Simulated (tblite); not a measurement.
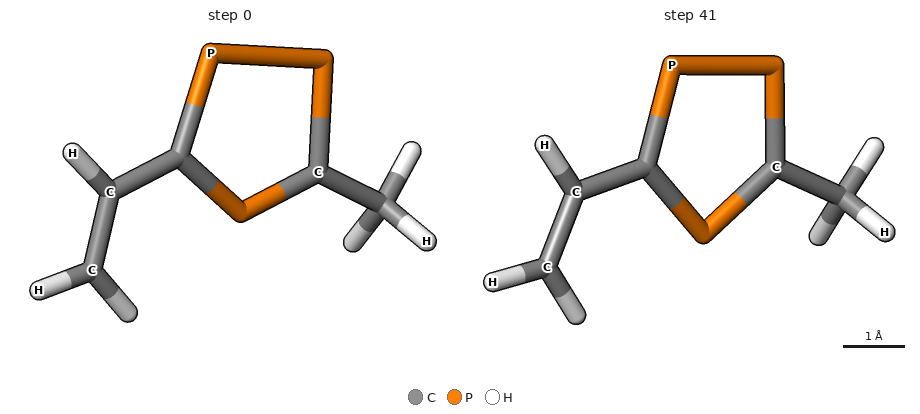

The structure of C$_{5}$H$_{6}$P$_{3}$ (charge −1) before (left) and after (right) a relaxation, at one scale.

Style: stick. Shown from a free direction.

Level of theory: GFN2-xTB geometry optimisation, gas phase in tblite. 

### Summarise the run.

After 41 geometry steps the energy has fallen by 166.8 kJ/mol. A P atom moves most after the best rigid fit: 0.39 Å. By element the largest moves are P 0.39 Å, H 0.26 Å, C 0.24 Å. Among the contacts that change: P–P 2.306 → 2.084 Å, C–P 1.923 → 1.742 Å, C–P 1.621 → 1.739 Å, C–P 1.678 → 1.757 Å. Bond angles that change, for instance: C–P–C 120.3° → 97.9°, C–C–P 133.4° → 118.9°, P–C–P 111.3° → 122.5°.
